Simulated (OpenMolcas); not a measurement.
# Multiconfigurational calculation, with input and output: Pa⁴⁺

Pa⁴⁺, among 8 point charges of −1.5 e at 3.08 Å, cube (Oh), whose field is part of the energies. Computed at this level: state-averaged CASSCF, active space 1 electron in the shell 5f, basis ANO-RCC-VTZP, DKH2 scalar Hamiltonian, spin-orbit coupling by RASSI with atomic mean-field integrals (OpenMolcas).

Input:
```
&GATEWAY
Coord
1

Pa 0.0 0.0 0.0
Basis=ANO-RCC-VTZP
Group=XYZ
NoMove
AngMom=0.0 0.0 0.0
AMFI
XField
4 Angstrom 0
1.778239 1.778239 1.778239 -1.500000
1.778239 1.778239 -1.778239 -1.500000
1.778239 -1.778239 1.778239 -1.500000
1.778239 -1.778239 -1.778239 -1.500000
&SEWARD
&RASSCF
FileOrb=start.orb
Symmetry=2
Spin=2
nActEl=1 0 0
Inactive=21 22
Ras2=0 7
CIRoot=7 7 1
SDav=7
CIMx=300
Iter=120 100
PrWF=0.3
OrbListing=Nothing
MaxOrb=0
>>> COPY $Project.JobIph JOB001
&RASSI
NrOfJobIphs=1 7
1 2 3 4 5 6 7
IphNames
JOB001
EJob
SpinOrbit
DIPRint=1.0
SOCoupling=1000.0
Subsets=2
Property=9
'ANGMOM' 1 'ANGMOM' 2 'ANGMOM' 3 'MLTPL  1' 1 'MLTPL  1' 2 'MLTPL  1' 3
'AMFI' 1 'AMFI' 2 'AMFI' 3
SOProperty=3
'ANGMOM' 1 'ANGMOM' 2 'ANGMOM' 3
```

The file start.orb holds starting orbitals from an earlier step. A driver script formed the levels outside the program, from RASSI's spin-orbit matrix and the active-space energies, averaged over the components of each term or state.

Hardware: 1 CPU thread, shared host.

Command:
```bash
OMP_NUM_THREADS=1 MOLCAS_MEM=2252 MOLCAS_PROJECT=a pymolcas a.inp > a.log  # once for each step of the input, in one work folder
```

The program's output (extracts):
```
--- SEWARD ---
Basis set label: PA.ANO-RCC...9S8P6D4F2G1H.

      Electronic valence basis set:
      ------------------
      Associated Effective Charge  91.000000 au
      Associated Actual Charge     91.000000 au
      Nuclear Model: Point charge

      Shell  nPrim  nBasis  Cartesian Spherical Contaminant
         s      27       9        X
         p      24       8        X
         d      18       6                 X
         f      14       4                 X
         g       6       2                 X
         h       3       1                 X
                  Relativistic Douglas-Kroll-Hess integrals:
                    - DKH order of Hamiltonian: 2
                    - DKH order of Properties : 0
                  Atomic mean-field integrals
--- RASSCF ---
Wave function specifications:
      -----------------------------

      Number of closed shell electrons          86
      Number of electrons in active shells       1
      Max number of holes in RAS1 space          0
      Max nr of electrons in RAS3 space          0
      Number of inactive orbitals               43
      Number of active orbitals                  7
      Number of secondary orbitals              70
      Spin quantum number                      0.5
      State symmetry                             2
Orbital specifications:
      -----------------------

      Symmetry species                           1   2
                                                ag  au
      Frozen orbitals                            0   0
      Inactive orbitals                         21  22
      Active orbitals                            0   7
      RAS1 orbitals                              0   0
      RAS2 orbitals                              0   7
      RAS3 orbitals                              0   0
      Secondary orbitals                        36  34
      Deleted orbitals                           0   0
      Number of basis functions                 57  63
      Number of CSFs                             7
      Number of root(s) required                 7
      Iter CI   SX   CI       RASSCF       Energy    max ROT     max BLB   max BLB  Level Ln srch  Step   QN
          iter iter root      energy       change     param      element    value   shift minimum  type update
 Nr of preliminary CI iterations:   1
      Total energies have been shifted. Add               -27000.00 au
        1   1   11    0  -183.58162987    0.00E+00   1.66E-01*  21  31 2  2.12E-01*  0.12   0.00    SX    NO
        2   1   11    0  -183.66682679   -8.52E-02*  3.73E-02   18  32 1  6.82E-02*  0.27   0.00    SX    NO
        3   1   10    0  -183.67336701   -6.54E-03*  1.09E-02   11  24 2  1.83E-02*  0.23   0.00    SX    NO
        4   1    9    0  -183.67411919   -7.52E-04*  4.70E-03   18  32 1  8.09E-03*  0.24   0.00    SX    NO
        5   1    9    0  -183.67422117   -1.02E-04*  1.12E-03   16  30 1 -2.74E-03*  0.24   0.74    QN   YES
        6   1    7    0  -183.67423732   -1.62E-05*  6.91E-05   22  32 2  2.42E-04*  0.24   1.02    QN   YES
        7   1    6    0  -183.67423742   -1.00E-07* -3.07E-05   22  26 2 -5.95E-05   0.24   1.34    QN   YES
        8   1    5    0  -183.67423743   -1.12E-08* -1.93E-05   22  26 2 -1.58E-05   0.24   1.03    QN   YES
        9   1    5    0  -183.67423743   -7.17E-10  -4.98E-06   21  31 2 -6.53E-06   0.24   1.13    QN   YES
      Convergence after  9 iterations
       10   1    5    0  -183.67423743   -1.06E-10  -4.98E-06   21  31 2 -8.53E-07   0.24   1.13    QN   YES
      Natural orbitals and occupation numbers for root  1
      sym 2:   0.000000   0.000000   0.000000  -0.000000   1.000000   0.000000   0.000000
      Natural orbitals and occupation numbers for root  2
      sym 2:   1.000000   0.000000  -0.000000   0.000000   0.000000   0.000000  -0.000000
      Natural orbitals and occupation numbers for root  3
      sym 2:   0.000000   0.000000  -0.000000  -0.000000   0.000000   1.000000   0.000000
::    RASSCF root number  1 Total energy: -27183.67521156
::    RASSCF root number  2 Total energy: -27183.67521156
::    RASSCF root number  3 Total energy: -27183.67521156
::    RASSCF root number  4 Total energy: -27183.67414699
::    RASSCF root number  5 Total energy: -27183.67414699
::    RASSCF root number  6 Total energy: -27183.67414699
::    RASSCF root number  7 Total energy: -27183.67158639
--- RASSI ---
SPIN-FREE ENERGIES:
  (Shifted by EMIN (a.u.) =     -27183.6752115579)

 SF State       Relative EMIN(au)   Rel lowest level(eV)    D:o, cm**(-1)      L_eff

     1             0.0000000000        0.0000000000              0.0000         3.0
     2             0.0000000000        0.0000000000              0.0000         3.0
     3             0.0000000000        0.0000000000              0.0000         3.0
     4             0.0010645677        0.0289683627            233.6456         3.0
     5             0.0010645677        0.0289683627            233.6456         3.0
     6             0.0010645677        0.0289683627            233.6456         3.0
     7             0.0036251667        0.0986458102            795.6321         3.0
     Dipole printing threshold changed to   1.00000000E+00
Eigenvalues of complex Hamiltonian:
   -----------------------------------
  (Shifted by EMIN (a.u.) =     -27183.6752115579)

 SO State       Relative EMIN(au)   Rel lowest level(eV)    D:o, cm**(-1)     J-value

     1            -0.0162149343        0.0000000007              0.0000         2.2
     2            -0.0162149343        0.0000000007              0.0000         2.2
     3            -0.0162149343        0.0000000000              0.0000         1.8
     4            -0.0162149343        0.0000000000              0.0000         1.8
     5            -0.0145444436        0.0454563682            366.6303         2.0
     6            -0.0145444436        0.0454563682            366.6303         2.0
     7             0.0124230396        0.7792789696           6285.3088         2.8
     8             0.0124230396        0.7792789696           6285.3088         2.8
     9             0.0131445209        0.7989114769           6443.6556         2.7
    10             0.0131445209        0.7989114769           6443.6556         2.7
    11             0.0131445209        0.7989114776           6443.6556         2.9
    12             0.0131445209        0.7989114776           6443.6556         2.9
    13             0.0150811006        0.8516084952           6868.6857         2.8
    14             0.0150811006        0.8516084952           6868.6857         2.8
Weights of the five most important spin-orbit-free states for each spin-orbit state.

 SO State  Total energy (au)           Spin-free states, spin, and weights
 -------------------------------------------------------------------------------------------------------
    1        -0.016215       3 0.5  0.3419    2 0.5  0.3084    6 0.5  0.1411    5 0.5  0.1263    4 0.5  0.0733
    2        -0.016215       3 0.5  0.3427    2 0.5  0.3080    6 0.5  0.1410    5 0.5  0.1258    4 0.5  0.0739
    3        -0.016215       1 0.5  0.4310    4 0.5  0.1531    2 0.5  0.1312    5 0.5  0.1014    3 0.5  0.0971
    4        -0.016215       1 0.5  0.4305    4 0.5  0.1540    2 0.5  0.1314    5 0.5  0.1008    3 0.5  0.0974
    5        -0.014544       7 0.5  0.3867    4 0.5  0.2044    5 0.5  0.2044    6 0.5  0.2044    2 0.5  0.0000
    6        -0.014544       7 0.5  0.3867    4 0.5  0.2044    5 0.5  0.2044    6 0.5  0.2044    2 0.5  0.0000
    7         0.012423       1 0.5  0.3333    2 0.5  0.3333    3 0.5  0.3333    4 0.5  0.0000    5 0.5  0.0000
    8         0.012423       1 0.5  0.3333    2 0.5  0.3333    3 0.5  0.3333    4 0.5  0.0000    5 0.5  0.0000
    9         0.013145       6 0.5  0.2758    5 0.5  0.2469    3 0.5  0.1794    2 0.5  0.1559    4 0.5  0.1367
   10         0.013145       6 0.5  0.2745    5 0.5  0.2473    3 0.5  0.1792    2 0.5  0.1561    4 0.5  0.1374
   11         0.013145       4 0.5  0.3029    1 0.5  0.2217    5 0.5  0.1926    6 0.5  0.1638    2 0.5  0.0713
   12         0.013145       4 0.5  0.3021    1 0.5  0.2217    5 0.5  0.1922    6 0.5  0.1650    2 0.5  0.0711
```

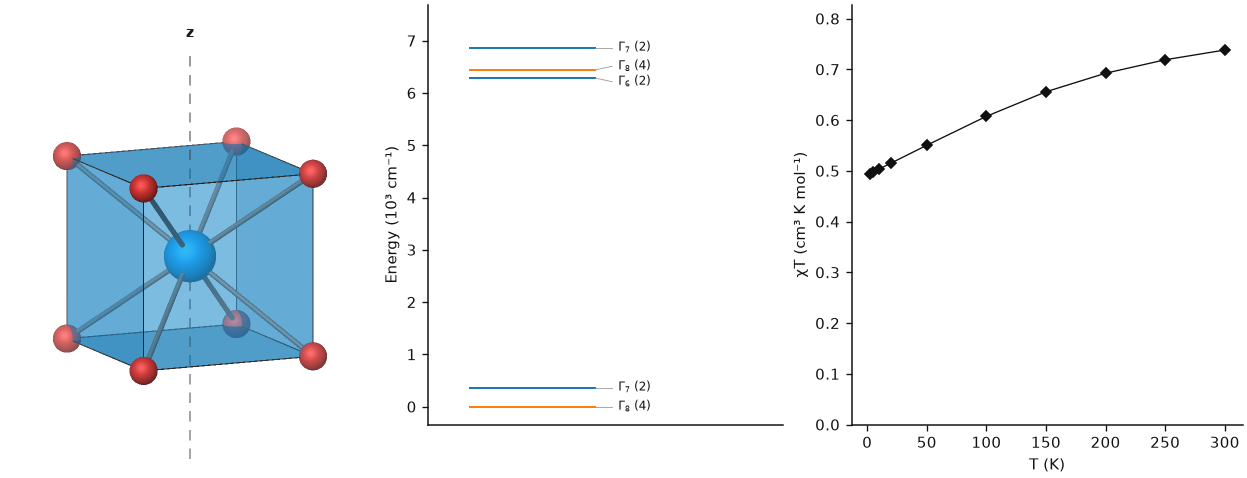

**Figure 1.** Pa⁴⁺ (5f) among 8 point charges of −1.5 e at 3.08 Å, arranged as: cube (Oh), with its levels and susceptibility. Labels give the representation in O, Td, D4 or D3 as the site allows (double group for half-integer spin) where it could be assigned and, in brackets, the degeneracy; spin-free states, where drawn, share the zero of the spin-orbit levels. Powder susceptibility by Van Vleck's formula. The ground level is Γ₈, 4-fold degenerate, 100 % from states of spin multiplicity 2, effective J = 2.50, with |mJ| = 1/2 the largest share (50 %). The next level lies at 367 cm⁻¹ (Γ₇). The lowest J multiplet spreads over 367 cm⁻¹. χT is 0.494 cm³ K mol⁻¹ at 2 K and 0.738 at 300 K, an effective moment of 2.43 μB.

Summary:

| quantity | value |
| --- | --- |
| outcome | converged |
| energy of the lowest spin-free term | −27183.67521 hartree |
| energy of the lowest spin-orbit level | −27183.69143 hartree |
| largest spread among components of a term | 0.0 cm⁻¹ |
| wall time | 3.6 s |

Remarks:

Caveats: point charges have no covalency.
